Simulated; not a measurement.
Geometry relaxation of NaMo (part 1 of 2)

The run: geometry relaxation of NaMo (F-43m, 2 atoms in the cell). Method and program: DFT PBE, scalar-relativistic, plane waves, PAW, no spin polarisation.

The structure was made by swapping elements on the sites of another compound; it need not be a known phase. It belongs to a series of runs on one base structure; here: zinc blende type (F-43m, No. 216).

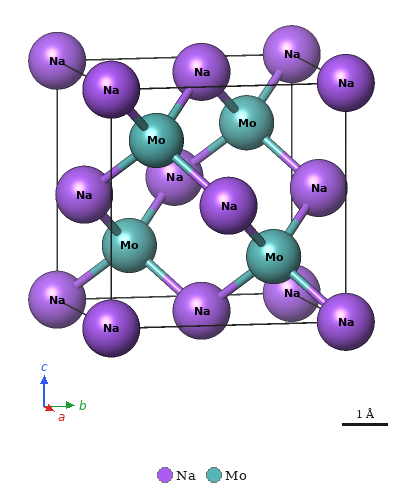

The input geometry (ball-and-stick view of the cell 4 times as large as that of the calculation, set on its symmetry axes, seen slightly off an axis). An atom can appear more than once, as a periodic image. Near neighbours in the periodic cell (some may lie outside the picture): Na has 4 Mo at 2.34 Å; Mo has 4 Na at 2.34 Å.

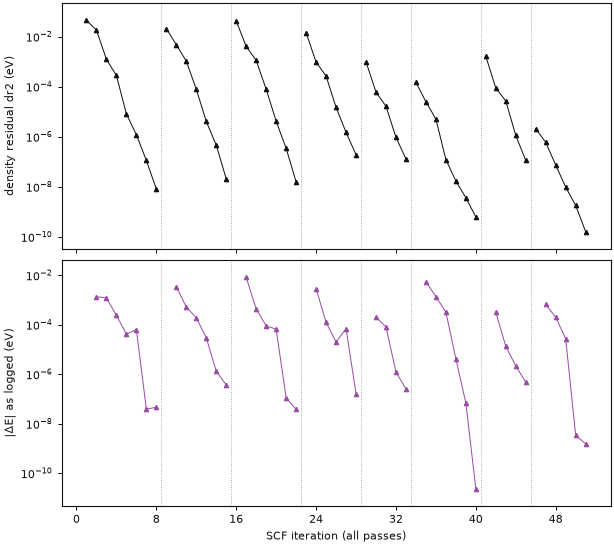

Convergence of the self-consistent field: density residual dr2 and size of the energy change against the SCF iteration. The dotted lines part the SCF passes of the relaxation: geometry steps, rejected trials and re-solves on a re-selected basis. The 8 passes take 5 to 8 iterations each, 51 in all.

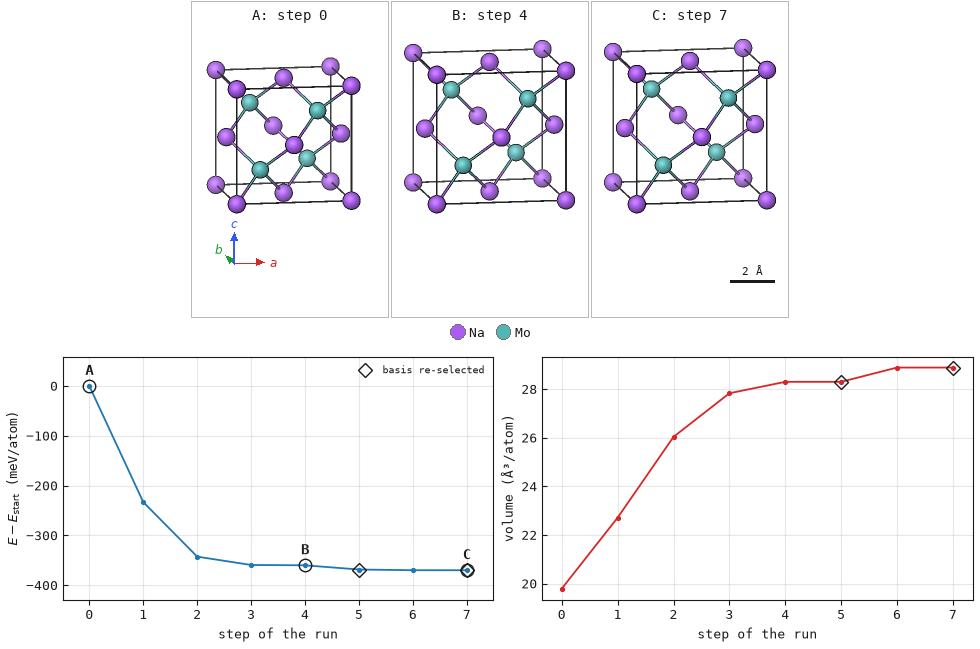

Frames of the relaxation (ball-and-stick view of the cell 4 times as large as that of the calculation, set on its symmetry axes, seen slightly off an axis) above the curves, on which the letters mark them (the first geometry is step 0 here and step 1 in the log).

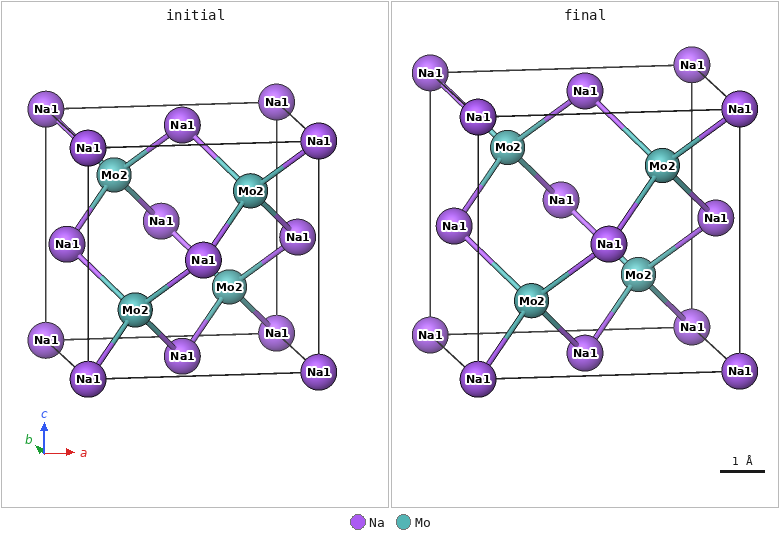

Before (left) and after (right) the relaxation, at one scale (ball-and-stick view of the cell 4 times as large as that of the calculation, set on its symmetry axes, seen slightly off an axis). The atoms keep their places relative to the cell (all moves are under 0.005 Å). The volume changes by +45.9 %, with a = b = c 5.410 → 6.137 Å (+13.4 %). Among the contacts that change: Na1–Mo2 2.343 → 2.657 Å. The space group stays F-43m (No. 216). The energy falls by 370 meV per atom in 5 geometry steps. All forces vanish by symmetry, so only the cell relaxes. The pressure goes from 18.02 to 0.18 GPa. The basis was re-selected once at an unchanged geometry, which shifts the energy a little without any move. The energy change given includes the shifts at the re-selections in mid-walk, which come without any move. A last SCF at the same geometry on a re-selected plane-wave basis shifts the energy by next to nothing (0.0 meV per atom). (Atoms are counted from 1 in the order of the input.)

The input that produced these results follows, with the program's output.

## Input
```yaml
crystal:
  lattice:
    - [0.0, 2.7050424952, 2.7050424952]
    - [2.7050424952, 0.0, 2.7050424952]
    - [2.7050424952, 2.7050424952, 0.0]
  atoms:
    - { symbol: Na, position: [0.0, 0.0, 0.0] }
    - { symbol: Mo, position: [0.75, 0.75, 0.75] }
basis:
  ecutwfc: 420
kpoints:
  mp_grid: { grid: [6, 6, 6] }
hamiltonian:
  xc: pbe
scf:
  occupations: { method: gaussian, width: 0.1 }
  lower_state_search: "off"
output:
  forces: true
  stress: true
  eigenvalues: true
relax:
  adjacent_minimum: "off"
  f_tol: 0.04
  max_steps: 70
  cell: { stress_tol: 0.4 }
```

Command:
```bash
dft run input.yaml --threads 1 --pin off --max-ram 2560MiB --backend cpu --events-out ev --progress --plain --runs-dir out
```

## Output
```
Engine: dft, aarch64-unknown-linux-gnu
Pseudopotentials: kind: paw
Pseudopotential: Na, paw, valence charge 9, recommended cutoff 420 eV (normal), Na.paw
Pseudopotential: Mo, paw, valence charge 14, recommended cutoff 420 eV (normal), Mo.paw
Functional definition: PBE
  parameter kappa = 0.804
  parameter beta = 0.06672455060314922
  exchange = pbe_x(kappa = kappa, mu = beta*pi^2/3)
  correlation = pbe_c(beta = beta)
Crystal: 2 atoms, lattice volume = 39.587 Å³
Basis set: ecut = 420 eV, 749 PW (Γ), exchange–correlation on 54×54×54 points (8 copies of the dense FFT grid, shifted against one another)
Bands: 16, of which v1, the nominal top of the filled ones, is band 12 counted from 1 (11 counted from 0)
Symmetry: 24 space group operations
Space group: F-43m (ITA 216), of the structure as read, at distance tolerance 3.4e-5 Å
k-points: 16 of 216 (time reversal used)
Non-local potential: Na, projectors of the file, l = 0: 3, l = 1: 2, l = 2: 1
Non-local potential: Mo, projectors of the file, l = 0: 3, l = 1: 2, l = 2: 2, l = 3: 1
PAW form: soft (Blöchl's): semilocal exchange-correlation on the pseudo side does not see the compensation charge
PAW one-centre angular grid: Na, 110 points (default); XC on 64 Gauss nodes
PAW one-centre angular grid: Mo, 590 points (default); XC on 64 Gauss nodes
Initial density: superposition of atomic densities (neutral atoms: chi_scale 0, normalization atom), corrected by the library's trained network
Initial wavefunctions: pseudopotential atomic-orbital guess
Functional: x = pbe(κ = 0.804, μ = 0.2195149727645171), c = pbe(β = 0.06672455060314922)
SCF iter   1: F=—  HF=-6434.259205 eV  |F-HF|=—  |Δ(HF+E_count)|=         —  Δρ=1.65e-2  dr2=4.43e-2  ethr=1.77e-3  ⟨swp⟩=5.0  Hψ=1296  notcnv=0
preconditioner: auto → Kerker (q_TF=auto, 2.492 Å⁻¹)  [metal: Δε(μ)=0.054 eV  Ē_g=4.090 eV  σ=0.100 eV  W_gap=0.30  n_scr=14 (ndim 8)  ℏωp=15.6 eV  f_vac=0.000  D(μ)=3.94/eV (n_scr^D=58)]
SCF iter   2: F=—  HF=-6434.257843 eV  |F-HF|=—  |Δ(HF+E_count)|=   1.36e-3  Δρ=9.42e-3  dr2=1.82e-2  ethr=1.92e-4  ⟨swp⟩=1.0  Hψ=384  notcnv=0
SCF iter   3: F=—  HF=-6434.256631 eV  |F-HF|=—  |Δ(HF+E_count)|=   1.21e-3  Δρ=1.48e-3  dr2=1.23e-3  ethr=7.92e-5  ⟨swp⟩=1.0  Hψ=255  notcnv=0
SCF iter   4: F=—  HF=-6434.256391 eV  |F-HF|=—  |Δ(HF+E_count)|=   2.40e-4  Δρ=7.64e-4  dr2=2.78e-4  ethr=5.37e-6  ⟨swp⟩=1.9  Hψ=328  notcnv=0
SCF iter   5: F=—  HF=-6434.256349 eV  |F-HF|=—  |Δ(HF+E_count)|=   4.19e-5  Δρ=1.90e-4  dr2=8.10e-6  ethr=1.21e-6  ⟨swp⟩=1.1  Hψ=256  notcnv=0
SCF iter   6: F=—  HF=-6434.256412 eV  |F-HF|=—  |Δ(HF+E_count)|=   6.30e-5  Δρ=7.18e-5  dr2=1.19e-6  ethr=3.52e-8  ⟨swp⟩=2.0  Hψ=424  notcnv=0
SCF iter   7: F=—  HF=-6434.256412 eV  |F-HF|=—  |Δ(HF+E_count)|=   3.82e-8  Δρ=1.63e-5  dr2=1.12e-7  ethr=5.19e-9  ⟨swp⟩=2.0  Hψ=385  notcnv=0
SCF iter   8: F=-6434.256412 eV  HF=-6434.256412 eV  |F-HF|=2.51e-9  |Δ(HF+E_count)|=   4.66e-8  Δρ=4.46e-6  dr2=8.00e-9  ethr=4.35e-10  ⟨swp⟩=4.2  Hψ=774  notcnv=0
SCF 1 converged in 8 iterations: F = -6434.256412 eV  dr2 = 8.00e-9
  greatest PAW one-centre occupation: 1.000 electrons in one spin orbital (limit 2), on the Na atom at site 0 (counted from 0), in its partial waves of l = 0
relax step   1: F+E_penalty+E_count = -6434.25641212 eV  Δ(F+E_penalty+E_count) = +0.000e0 eV  max|allowed force component| = 6.418e-17 eV/Å  Δτ_max = 0.0000 Å  P = +18.017 GPa  Ω = 39.587 Å³  (8 SCF iters, dr2 threshold 1.00e-7 eV, accepted)
Crystal: 2 atoms, lattice volume = 45.426 Å³
Basis set: ecut = 420 eV, 893 PW (Γ), exchange–correlation on 54×54×54 points (8 copies of the dense FFT grid, shifted against one another)
Initial density: handed on by an earlier stage of this run
Initial wavefunctions: those handed on with the density
iter 1 solved again at ethr=8.91e-5 eV; its pass at ethr=3.10e-3 eV (dr2=2.05e-2 eV) is discarded
SCF iter   1: F=—  HF=-6434.726737 eV  |F-HF|=—  |Δ(HF+E_count)|=         —  Δρ=5.91e-3  dr2=2.09e-2  ethr=8.91e-5  ⟨swp⟩=1.0  Hψ=1497  notcnv=0
preconditioner: auto → Kerker (q_TF=auto, 2.436 Å⁻¹)  [metal: Δε(μ)=0.071 eV  Ē_g=3.569 eV  σ=0.100 eV  W_gap=0.38  n_scr=14 (ndim 8)  ℏωp=14.6 eV  f_vac=0.000  D(μ)=3.75/eV (n_scr^D=58)]
SCF iter   2: F=—  HF=-6434.723264 eV  |F-HF|=—  |Δ(HF+E_count)|=   3.47e-3  Δρ=3.05e-3  dr2=4.69e-3  ethr=8.91e-5  ⟨swp⟩=1.6  Hψ=269  notcnv=0
SCF iter   3: F=—  HF=-6434.722747 eV  |F-HF|=—  |Δ(HF+E_count)|=   5.17e-4  Δρ=1.15e-3  dr2=1.04e-3  ethr=2.04e-5  ⟨swp⟩=1.0  Hψ=256  notcnv=0
SCF iter   4: F=—  HF=-6434.722555 eV  |F-HF|=—  |Δ(HF+E_count)|=   1.91e-4  Δρ=3.45e-4  dr2=7.82e-5  ethr=4.52e-6  ⟨swp⟩=1.1  Hψ=261  notcnv=0
SCF iter   5: F=—  HF=-6434.722525 eV  |F-HF|=—  |Δ(HF+E_count)|=   3.00e-5  Δρ=1.36e-4  dr2=4.09e-6  ethr=3.40e-7  ⟨swp⟩=2.1  Hψ=361  notcnv=0
SCF iter   6: F=—  HF=-6434.722524 eV  |F-HF|=—  |Δ(HF+E_count)|=   1.31e-6  Δρ=3.85e-5  dr2=4.56e-7  ethr=1.78e-8  ⟨swp⟩=2.0  Hψ=374  notcnv=0
SCF iter   7: F=-6434.722524 eV  HF=-6434.722524 eV  |F-HF|=2.71e-9  |Δ(HF+E_count)|=   3.72e-7  Δρ=6.27e-6  dr2=2.05e-8  ethr=8.70e-10  ⟨swp⟩=5.1  Hψ=1055  notcnv=0
SCF 2 converged in 7 iterations: F = -6434.722524 eV  dr2 = 2.05e-8
relax step   2: F+E_penalty+E_count = -6434.72252434 eV  Δ(F+E_penalty+E_count) = -4.661e-1 eV  max|allowed force component| = 1.648e-17 eV/Å  Δτ_max = 0.0000 Å  P = +8.541 GPa  Ω = 45.426 Å³  energy of the carried Pulay correction = -6.572e-4 eV  (7 SCF iters, dr2 threshold 2.00e-7 eV, accepted)
Crystal: 2 atoms, lattice volume = 52.072 Å³
Basis set: ecut = 420 eV, 965 PW (Γ), exchange–correlation on 54×54×54 points (8 copies of the dense FFT grid, shifted against one another)
iter 1 solved again at ethr=1.80e-4 eV; its pass at ethr=3.10e-3 eV (dr2=4.14e-2 eV) is discarded
SCF iter   1: F=—  HF=-6434.950257 eV  |F-HF|=—  |Δ(HF+E_count)|=         —  Δρ=6.64e-3  dr2=4.22e-2  ethr=1.80e-4  ⟨swp⟩=1.0  Hψ=1483  notcnv=0
preconditioner: auto → Kerker (q_TF=auto, 2.381 Å⁻¹)  [metal: Δε(μ)=0.062 eV  Ē_g=3.125 eV  σ=0.100 eV  W_gap=0.32  n_scr=14 (ndim 8)  ℏωp=13.6 eV  f_vac=0.000  D(μ)=4.05/eV (n_scr^D=58)]
SCF iter   2: F=—  HF=-6434.942023 eV  |F-HF|=—  |Δ(HF+E_count)|=   8.23e-3  Δρ=2.52e-3  dr2=4.04e-3  ethr=1.80e-4  ⟨swp⟩=2.0  Hψ=292  notcnv=0
SCF iter   3: F=—  HF=-6434.941588 eV  |F-HF|=—  |Δ(HF+E_count)|=   4.35e-4  Δρ=1.23e-3  dr2=1.11e-3  ethr=1.76e-5  ⟨swp⟩=1.0  Hψ=256  notcnv=0
SCF iter   4: F=—  HF=-6434.941498 eV  |F-HF|=—  |Δ(HF+E_count)|=   9.01e-5  Δρ=3.09e-4  dr2=7.85e-5  ethr=4.84e-6  ⟨swp⟩=1.1  Hψ=276  notcnv=0
SCF iter   5: F=—  HF=-6434.941432 eV  |F-HF|=—  |Δ(HF+E_count)|=   6.59e-5  Δρ=7.59e-5  dr2=4.16e-6  ethr=3.41e-7  ⟨swp⟩=2.1  Hψ=293  notcnv=0
SCF iter   6: F=—  HF=-6434.941432 eV  |F-HF|=—  |Δ(HF+E_count)|=   1.11e-7  Δρ=3.67e-5  dr2=3.41e-7  ethr=1.81e-8  ⟨swp⟩=2.1  Hψ=423  notcnv=0
SCF iter   7: F=-6434.941432 eV  HF=-6434.941432 eV  |F-HF|=1.70e-8  |Δ(HF+E_count)|=   3.79e-8  Δρ=7.04e-6  dr2=1.57e-8  ethr=8.70e-10  ⟨swp⟩=5.0  Hψ=1009  notcnv=0
SCF 3 converged in 7 iterations: F = -6434.941432 eV  dr2 = 1.57e-8
relax step   3: F+E_penalty+E_count = -6434.94143179 eV  Δ(F+E_penalty+E_count) = -2.189e-1 eV  max|allowed force component| = 3.108e-17 eV/Å  Δτ_max = 0.0000 Å  P = +2.616 GPa  Ω = 52.072 Å³  energy of the carried Pulay correction = -1.304e-3 eV  (7 SCF iters, dr2 threshold 2.00e-7 eV, accepted)
Crystal: 2 atoms, lattice volume = 55.661 Å³
Basis set: ecut = 420 eV, 1067 PW (Γ), exchange–correlation on 54×54×54 points (8 copies of the dense FFT grid, shifted against one another)
iter 1 solved again at ethr=6.11e-5 eV; its pass at ethr=3.10e-3 eV (dr2=1.40e-2 eV) is discarded
SCF iter   1: F=—  HF=-6434.977994 eV  |F-HF|=—  |Δ(HF+E_count)|=         —  Δρ=3.62e-3  dr2=1.43e-2  ethr=6.11e-5  ⟨swp⟩=1.0  Hψ=1536  notcnv=0
preconditioner: auto → Kerker (q_TF=auto, 2.355 Å⁻¹)  [metal: Δε(μ)=0.049 eV  Ē_g=2.928 eV  σ=0.100 eV  W_gap=0.26  n_scr=14 (ndim 8)  ℏωp=13.2 eV  f_vac=0.000  D(μ)=4.19/eV (n_scr^D=58)]
SCF iter   2: F=—  HF=-6434.975139 eV  |F-HF|=—  |Δ(HF+E_count)|=   2.86e-3  Δρ=1.18e-3  dr2=9.45e-4  ethr=6.11e-5  ⟨swp⟩=2.0  Hψ=297  notcnv=0
SCF iter   3: F=—  HF=-6434.975014 eV  |F-HF|=—  |Δ(HF+E_count)|=   1.25e-4  Δρ=6.02e-4  dr2=2.66e-4  ethr=4.11e-6  ⟨swp⟩=1.0  Hψ=256  notcnv=0
SCF iter   4: F=—  HF=-6434.974994 eV  |F-HF|=—  |Δ(HF+E_count)|=   1.99e-5  Δρ=1.40e-4  dr2=1.48e-5  ethr=1.16e-6  ⟨swp⟩=2.0  Hψ=403  notcnv=0
SCF iter   5: F=—  HF=-6434.974925 eV  |F-HF|=—  |Δ(HF+E_count)|=   6.90e-5  Δρ=4.05e-5  dr2=1.49e-6  ethr=6.43e-8  ⟨swp⟩=2.5  Hψ=358  notcnv=0
SCF iter   6: F=-6434.974925 eV  HF=-6434.974925 eV  |F-HF|=5.34e-8  |Δ(HF+E_count)|=   1.65e-7  Δρ=1.98e-5  dr2=1.90e-7  ethr=8.70e-10  ⟨swp⟩=5.6  Hψ=1122  notcnv=0
SCF 4 converged in 6 iterations: F = -6434.974925 eV  dr2 = 1.90e-7
relax step   4: F+E_penalty+E_count = -6434.97492470 eV  Δ(F+E_penalty+E_count) = -3.349e-2 eV  max|allowed force component| = 2.364e-17 eV/Å  Δτ_max = 0.0000 Å  P = +0.483 GPa  Ω = 55.661 Å³  energy of the carried Pulay correction = -1.617e-3 eV  (6 SCF iters, dr2 threshold 2.00e-7 eV, accepted)
Crystal: 2 atoms, lattice volume = 56.601 Å³
iter 1 solved again at ethr=3.97e-6 eV; its pass at ethr=3.10e-3 eV (dr2=9.12e-4 eV) is discarded
```

The PBE cell relaxation behind this (2 atoms in its input) took 12 s of wall time on one thread of Arm Neoverse V1, with a peak memory of 0.3 GiB. The host was shared with other jobs. The program was a development build.
